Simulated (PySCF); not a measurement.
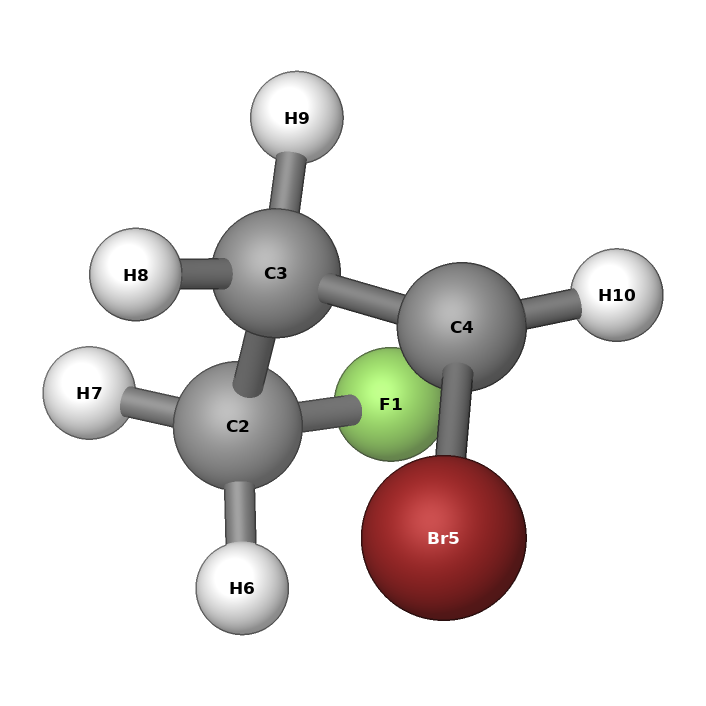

Charge 0, doublet. The computed structure is the end point of a GFN2-xTB optimisation. No frequency run is at hand to confirm it as a minimum. Properties computed with UKS B3LYP, def2-TZVP-core on Br, pcH-1 on C F H, non-relativistic (PySCF 2.14.0).

Give the isotropic hyperfine couplings (Fermi-contact term alone) of F1, C2, C3, C4, H6, H7, H8, H9, H10.

```tsv
atom	isotope	a_iso (MHz)
F1	19F	6.9
C2	13C	66.7
C3	13C	−26.3
C4	13C	156.7
H6	1H	−4.7
H7	1H	10.4
H8	1H	36.5
H9	1H	25.0
H10	1H	−51.7
```

The geometry is semi-empirical. Around Br such bond lengths and angles can be off by a tenth of an ångström or more and by several degrees, and values that hang on the shape move with them.

The PySCF run behind this (10 atoms in its input) took 71 s on one thread of Arm Neoverse V2, with a peak memory of 0.9 GiB. The host was shared, so the time is rough.
